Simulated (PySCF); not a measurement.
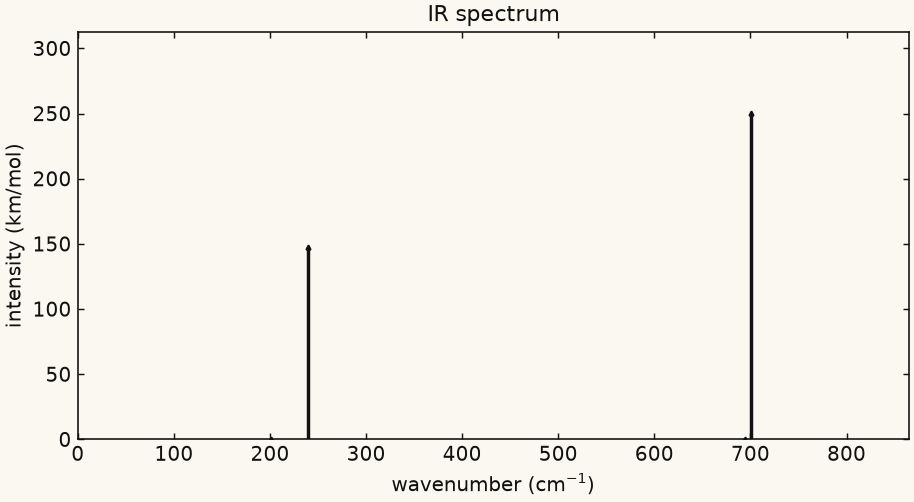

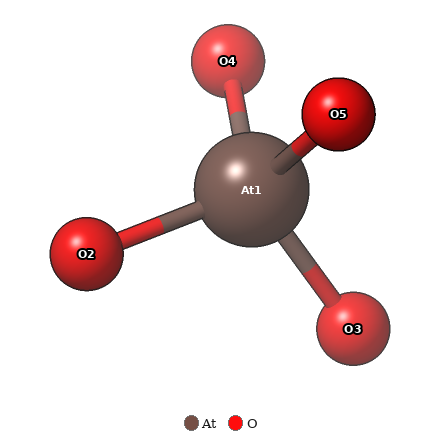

Infrared spectrum of AtO₄⁻, singlet (point group Td). Unscaled harmonic wavenumbers and double-harmonic intensities, PBE0/def2-SVPD (ECP) in PySCF, isolated molecule. The structure is the lowest point that the starts tried gave, with the shape that electron-pair counting expects. Degenerate modes count as one line, with their intensities summed.

**Which modes are missing from the spectrum (below 0.05 km/mol)?**

201.2 cm⁻¹ (e) and 694.0 cm⁻¹ (a1).

**List the modes.**

```
 cm⁻¹  km/mol  symmetry
201.2     0.0    e (×2)
239.5   147.3   t2 (×3)
694.0     0.0        a1
700.1   250.1   t2 (×3)
```

Note: spin-orbit coupling is left out, and with At it can shift these values; double-zeta basis on some or all atoms.
